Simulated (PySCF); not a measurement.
## Geometry relaxation of B3SiN3H8O

- system: B3SiN3H8O
- method: PBE0-D3(BJ)/def2-SVP geometry optimisation, gas phase (PySCF 2.14.0)

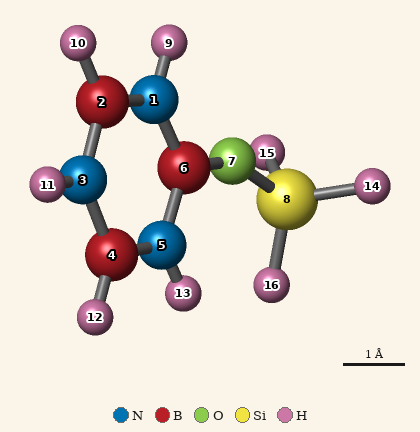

Figure 1. The structure as given in the input (ball-and-stick view, seen at a tilt; atoms are numbered from 1 in the order of the input).

The input:
```
{"job": {"xc": "PBE0", "basis": "def2-SVP", "d3": "d3bj", "grid": 2, "kind": "geom", "shake": 0.01}, "charge": 0, "multiplicity": 1}
N     -1.371395     0.516786    -0.081041
B     -2.024746    -0.001358    -1.234955
N     -1.270206    -0.884274    -2.038822
B      0.122256    -1.237027    -1.735128
N      0.659540    -0.675435    -0.581074
B     -0.053887     0.234201     0.276595
O      0.511549     0.774470     1.385564
Si     1.730757     0.945140     2.411783
H     -1.903965     1.181556     0.529282
H     -3.128564     0.275533    -1.499081
H     -1.686928    -1.280830    -2.843939
H      0.703800    -1.974302    -2.406384
H      1.583725    -0.886991    -0.330146
H      1.363536     0.141884     3.603317
H      1.758911     2.362693     2.702380
H      2.994163     0.496638     1.863794
```

The first line tells a small driver script what to run in PySCF; the rest is the geometry in Å.

Run as:
```bash
OMP_NUM_THREADS=1 python <driver script> task.json out
```

The program's output:
```
step   0  E = -607.85270917  max force = 0.046864
step   1  E = -607.86452162  max force = 0.011974
step   2  E = -607.86504151  max force = 0.004278
step   3  E = -607.86513066  max force = 0.004712
step   4  E = -607.86536663  max force = 0.003000
step   5  E = -607.86559295  max force = 0.003089
step   6  E = -607.86568972  max force = 0.003346
step   7  E = -607.86577707  max force = 0.001260
step   8  E = -607.86579123  max force = 0.000351
optimisation converged
```

Trajectory as extended XYZ (Å, eV, eV/Å), 9 frames, from step=0 to step=8:
```
16
Properties=species:S:1:pos:R:3:forces:R:3 step=0 energy=-16540.51471
N    -1.3714    0.5168   -0.0810   -2.0999   1.6171   0.8432
B    -2.0248   -0.0014   -1.2350    0.8971  -0.2536   0.3156
N    -1.2702   -0.8843   -2.0388    1.6440  -0.1226   0.6255
B     0.1223   -1.2370   -1.7351   -2.4099   0.7038  -0.0718
N     0.6595   -0.6754   -0.5811   -0.6524   0.7629   0.4985
B    -0.0539    0.2342    0.2766    0.8042  -0.6126  -0.1766
O     0.5115    0.7745    1.3856   -1.1939  -0.0611  -1.0188
Si    1.7308    0.9451    2.4118   -0.0294  -0.1698   1.0866
H    -1.9040    1.1816    0.5293    0.7570  -0.9392  -0.8303
H    -3.1286    0.2755   -1.4991   -1.0053   0.2900  -0.2026
H    -1.6869   -1.2808   -2.8439   -0.4531  -0.4205  -0.8930
H     0.7038   -1.9743   -2.4064    0.7763  -0.8773  -0.8715
H     1.5837   -0.8870   -0.3301    1.5657  -0.4153   0.3297
H     1.3635    0.1419    3.6033    0.2248  -0.0398   0.3068
H     1.7589    2.3627    2.7024    0.3123   0.8356   0.3944
H     2.9942    0.4966    1.8638    0.8624  -0.2977  -0.3358
16
Properties=species:S:1:pos:R:3:forces:R:3 step=1 energy=-16540.83615
N    -1.3864    0.5194   -0.1561    0.4678  -0.5098  -0.4150
B    -2.0017   -0.0344   -1.3094   -0.1706   0.0713  -0.0368
N    -1.2261   -0.9259   -2.1158   -0.6157   0.1590  -0.0992
B     0.1050   -1.2684   -1.7982    0.6115  -0.1903   0.0142
N     0.6903   -0.6879   -0.6341   -0.0199  -0.0670  -0.0504
B    -0.0359    0.2079    0.2107    0.0098   0.1419   0.1482
O     0.4943    0.7824    1.3367   -0.0127   0.0870   0.1613
Si    1.7409    0.9542    2.4068    0.0377  -0.0834  -0.0643
H    -1.8936    1.1459    0.4318   -0.3691   0.4224   0.3818
H    -3.1466    0.2462   -1.5968    0.0704  -0.0449  -0.0158
H    -1.6587   -1.3237   -2.9398    0.0597   0.0006   0.0440
H     0.7435   -2.0279   -2.4938   -0.0176   0.0088   0.0155
H     1.6466   -0.9250   -0.4061    0.0070   0.0097   0.0192
H     1.4746    0.1670    3.6477   -0.0407  -0.0075  -0.0491
H     1.8893    2.3903    2.7723   -0.0456   0.0284  -0.0361
H     3.0240    0.4791    1.8033    0.0278  -0.0260  -0.0174
16
Properties=species:S:1:pos:R:3:forces:R:3 step=2 energy=-16540.85029
N    -1.3919    0.5187   -0.1617   -0.0815   0.1880   0.2200
B    -2.0146   -0.0346   -1.3132    0.1449  -0.0568   0.0059
N    -1.2267   -0.9243   -2.1094   -0.0896  -0.0375  -0.0994
B     0.1229   -1.2653   -1.7941   -0.0590   0.1033   0.1135
N     0.6865   -0.6734   -0.6244    0.1315  -0.0977  -0.0506
B    -0.0417    0.2247    0.2207   -0.0601  -0.0129  -0.0575
O     0.4877    0.7986    1.3470   -0.1551   0.0608  -0.0049
Si    1.7500    0.9436    2.3984    0.0711  -0.0389  -0.0156
H    -1.9157    1.1540    0.4318    0.0600  -0.0839  -0.0854
H    -3.1582    0.2339   -1.6056    0.0261  -0.0109  -0.0018
H    -1.6520   -1.3303   -2.9316    0.0196  -0.0228  -0.0240
H     0.7680   -2.0240   -2.4830   -0.0316   0.0212   0.0049
H     1.6427   -0.9027   -0.3874    0.0297   0.0013   0.0123
H     1.4692    0.1547    3.6330   -0.0021  -0.0075  -0.0050
H     1.9130    2.3804    2.7580   -0.0022   0.0005  -0.0132
H     3.0198    0.4454    1.7806   -0.0017  -0.0063   0.0007
16
Properties=species:S:1:pos:R:3:forces:R:3 step=3 energy=-16540.85272
N    -1.4051    0.5278   -0.1544   -0.0154   0.0760   0.0950
B    -2.0071   -0.0404   -1.3114   -0.1199  -0.0018  -0.0653
N    -1.2262   -0.9294   -2.1137    0.2423   0.0700   0.2355
B     0.1280   -1.2510   -1.7779   -0.0672  -0.0353  -0.0658
N     0.6914   -0.6600   -0.6086   -0.1366   0.0012  -0.0828
B    -0.0547    0.2371    0.2265    0.0612  -0.0135   0.0247
O     0.4718    0.8128    1.3518   -0.1646   0.1055   0.0408
Si    1.7518    0.9315    2.3841    0.0703  -0.0244  -0.0021
H    -1.9402    1.1629    0.4342    0.1466  -0.1832  -0.1758
H    -3.1493    0.2187   -1.6104   -0.0400   0.0179  -0.0006
H    -1.6421   -1.3420   -2.9375    0.0142   0.0048   0.0100
H     0.7800   -2.0057   -2.4623    0.0029  -0.0093  -0.0202
H     1.6486   -0.8818   -0.3660   -0.0185   0.0050  -0.0125
H     1.4676    0.1442    3.6183    0.0145  -0.0032   0.0126
H     1.9418    2.3665    2.7381    0.0165  -0.0105   0.0003
H     3.0032    0.4081    1.7483   -0.0062   0.0008   0.0062
16
Properties=species:S:1:pos:R:3:forces:R:3 step=4 energy=-16540.85914
N    -1.4138    0.5286   -0.1546    0.0223  -0.0251  -0.0206
B    -2.0124   -0.0423   -1.3122   -0.0156  -0.0048  -0.0172
N    -1.2162   -0.9266   -2.1029    0.0755   0.0013   0.0461
B     0.1358   -1.2461   -1.7700   -0.0375   0.0028  -0.0126
N     0.6892   -0.6502   -0.6002   -0.0647   0.0146  -0.0150
B    -0.0646    0.2450    0.2316    0.1036  -0.0562  -0.0243
O     0.4566    0.8252    1.3571   -0.1543   0.1156   0.0695
Si    1.7507    0.9244    2.3756    0.0677  -0.0331  -0.0051
H    -1.9509    1.1590    0.4275    0.0188  -0.0189  -0.0156
H    -3.1547    0.2101   -1.6184   -0.0195   0.0108   0.0037
H    -1.6240   -1.3428   -2.9288   -0.0065   0.0010  -0.0043
H     0.7903   -1.9973   -2.4555    0.0061  -0.0093  -0.0118
H     1.6471   -0.8650   -0.3541   -0.0139   0.0064  -0.0042
H     1.4711    0.1411    3.6136    0.0092   0.0027   0.0069
H     1.9698    2.3559    2.7255    0.0103  -0.0073   0.0018
H     2.9854    0.3803    1.7249   -0.0015  -0.0006   0.0026
16
Properties=species:S:1:pos:R:3:forces:R:3 step=5 energy=-16540.86530
N    -1.4314    0.5284   -0.1572   -0.0119  -0.0421  -0.0624
B    -2.0163   -0.0532   -1.3174    0.0289   0.0093   0.0240
N    -1.2003   -0.9291   -2.0944   -0.0253  -0.0317  -0.0573
B     0.1501   -1.2279   -1.7485   -0.0015  -0.0037  -0.0185
N     0.6807   -0.6196   -0.5767    0.0726   0.0481   0.1131
B    -0.0857    0.2712    0.2507    0.1146  -0.1482  -0.1589
O     0.4186    0.8647    1.3789   -0.1447   0.0801   0.0388
Si    1.7504    0.9063    2.3571    0.0718  -0.0390   0.0000
H    -1.9826    1.1515    0.4118   -0.1075   0.1208   0.1121
H    -3.1594    0.1849   -1.6341   -0.0025   0.0083   0.0116
H    -1.5900   -1.3550   -2.9242   -0.0235   0.0096   0.0019
H     0.8193   -1.9708   -2.4290    0.0219  -0.0087   0.0059
H     1.6401   -0.8181   -0.3234    0.0089  -0.0134  -0.0127
H     1.4815    0.1339    3.6045   -0.0015   0.0109   0.0000
H     2.0481    2.3257    2.6957    0.0003  -0.0005   0.0048
H     2.9361    0.3064    1.6654   -0.0004   0.0003  -0.0025
16
Properties=species:S:1:pos:R:3:forces:R:3 step=6 energy=-16540.86793
N    -1.4574    0.5367   -0.1529   -0.0481  -0.0616  -0.1152
B    -2.0204   -0.0603   -1.3164    0.0685   0.0240   0.0718
N    -1.1759   -0.9260   -2.0731   -0.0504  -0.0977  -0.1720
B     0.1767   -1.2061   -1.7186   -0.0436   0.0180  -0.0072
N     0.6852   -0.5852   -0.5447    0.0008   0.0768   0.1050
B    -0.1119    0.2978    0.2636    0.1456  -0.1000  -0.0769
O     0.3687    0.9079    1.3955   -0.0394   0.0456   0.0705
Si    1.7426    0.8776    2.3215    0.0387  -0.0143   0.0098
H    -2.0250    1.1549    0.4071   -0.0548   0.0904   0.1000
H    -3.1637    0.1578   -1.6478    0.0138  -0.0038   0.0028
H    -1.5476   -1.3625   -2.9055   -0.0383   0.0050  -0.0114
H     0.8612   -1.9412   -2.3932    0.0121   0.0011   0.0156
H     1.6456   -0.7638   -0.2803   -0.0045  -0.0062  -0.0060
H     1.4867    0.1180    3.5790   -0.0042   0.0118   0.0013
H     2.1306    2.2782    2.6441    0.0016   0.0049   0.0100
H     2.8641    0.2153    1.5809    0.0022   0.0060   0.0017
16
Properties=species:S:1:pos:R:3:forces:R:3 step=7 energy=-16540.87031
N    -1.4491    0.5335   -0.1543   -0.0433  -0.0049  -0.0342
B    -2.0179   -0.0582   -1.3171    0.0156   0.0173   0.0357
N    -1.1854   -0.9280   -2.0844   -0.0012  -0.0294  -0.0481
B     0.1669   -1.2109   -1.7283   -0.0197  -0.0085  -0.0247
N     0.6841   -0.5941   -0.5539    0.0086   0.0430   0.0616
B    -0.1023    0.2899    0.2605    0.0648  -0.0501  -0.0442
O     0.3792    0.8980    1.3945   -0.0312   0.0128   0.0224
Si    1.7457    0.8847    2.3323    0.0224  -0.0097  -0.0027
H    -2.0123    1.1540    0.4111   -0.0143   0.0284   0.0334
H    -3.1618    0.1679   -1.6411    0.0080  -0.0036  -0.0009
H    -1.5658   -1.3599   -2.9155   -0.0125   0.0045   0.0008
H     0.8502   -1.9487   -2.4015    0.0064   0.0026   0.0100
H     1.6444   -0.7807   -0.2950    0.0036  -0.0096  -0.0081
H     1.4878    0.1230    3.5880   -0.0049   0.0044  -0.0001
H     2.1125    2.2898    2.6615   -0.0021   0.0025   0.0023
H     2.8832    0.2389    1.6022   -0.0003   0.0001  -0.0031
16
Properties=species:S:1:pos:R:3:forces:R:3 step=8 energy=-16540.87069
N    -1.4497    0.5349   -0.1526   -0.0120  -0.0020  -0.0131
B    -2.0168   -0.0561   -1.3160   -0.0130   0.0124   0.0125
N    -1.1864   -0.9266   -2.0862    0.0150  -0.0029  -0.0004
B     0.1656   -1.2100   -1.7286   -0.0156  -0.0026  -0.0103
N     0.6832   -0.5934   -0.5528    0.0113   0.0105   0.0180
B    -0.1022    0.2894    0.2618    0.0136  -0.0032  -0.0048
O     0.3763    0.8980    1.3978   -0.0091  -0.0085   0.0021
Si    1.7472    0.8817    2.3303    0.0065   0.0009  -0.0035
H    -2.0121    1.1558    0.4150    0.0048  -0.0015   0.0009
H    -3.1603    0.1708   -1.6400    0.0009  -0.0027  -0.0035
H    -1.5693   -1.3567   -2.9171   -0.0036   0.0026   0.0023
H     0.8510   -1.9481   -2.3993    0.0009   0.0028   0.0045
H     1.6432   -0.7827   -0.2951    0.0027  -0.0051  -0.0034
H     1.4924    0.1191    3.5860   -0.0013   0.0000   0.0000
H     2.1155    2.2862    2.6614   -0.0003   0.0000  -0.0002
H     2.8815    0.2369    1.5943   -0.0008  -0.0007  -0.0011
```

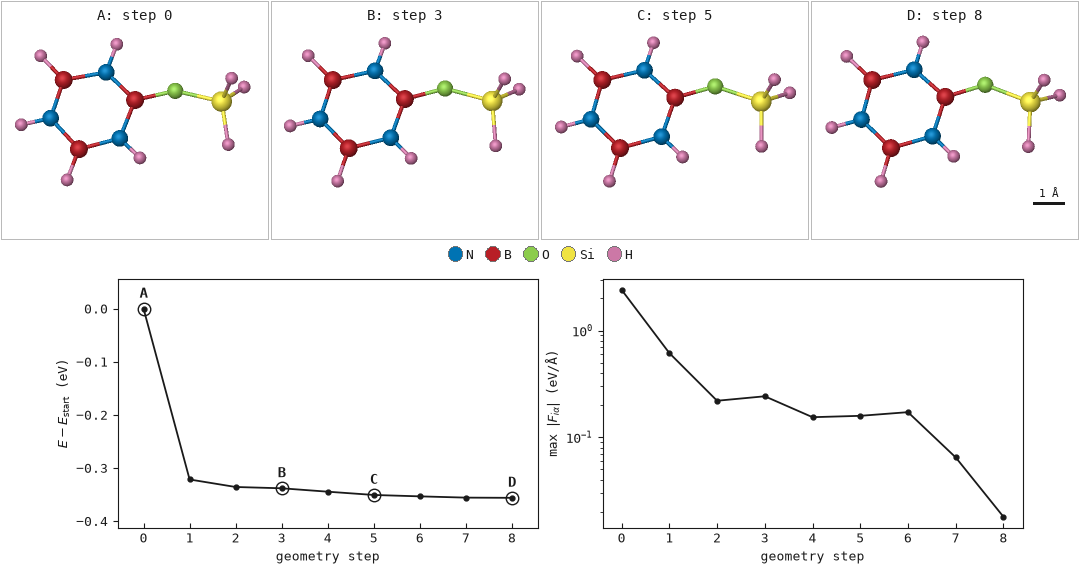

Figure 2. Frames of the relaxation (ball-and-stick view, seen at a tilt) above the curves, on which the letters mark them (steps are counted from 0).

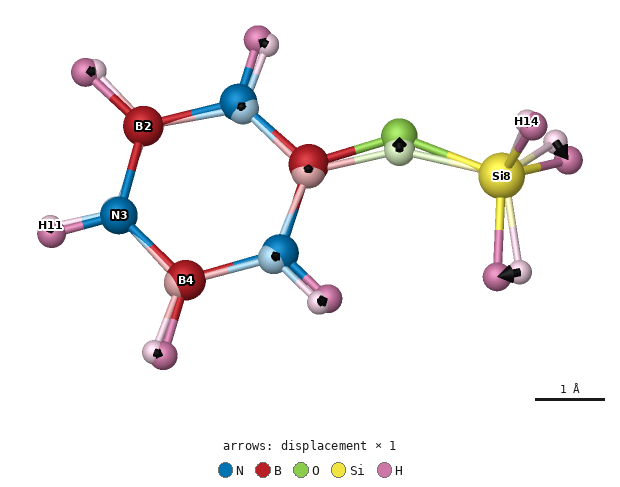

Figure 3. Start (faint) and end (solid) with the displacements as black arrows, at true length (ball-and-stick view, seen at a tilt). The two geometries are laid on each other by the best rigid fit. After 8 geometry steps the energy has fallen by 0.356 eV. The largest force component goes from 2.4 to 0.018 eV/Å. H16 moves most after the best rigid fit: 0.35 Å. Largest moves by element: H 0.35 Å, O 0.23 Å, N 0.13 Å, B 0.11 Å, Si 0.06 Å. Among the contacts that change: B4–H12 1.154 → 1.210 Å, O7–Si8 1.603 → 1.658 Å, Si8–H16 1.448 → 1.498 Å, Si8–H15 1.447 → 1.489 Å. Among the angles that change: B6–O7–Si8 152.0° → 138.4°, O7–Si8–H15 104.3° → 108.7°, O7–Si8–H14 105.6° → 109.7°. (Atoms are counted from 1 in the order of the input.)

Results in brief:

| quantity | value |
| --- | --- |
| outcome | converged |
| total energy | −607.865791 hartree |
| dipole moment | 0.70 D |
| point group | C1 |
| hardware | 1 CPU thread, shared host |
| wall time | 1.9 min |
| peak memory | 0.79 GiB |

Hardware used: one thread of AMD EPYC 7R13. The machine was shared with other jobs.
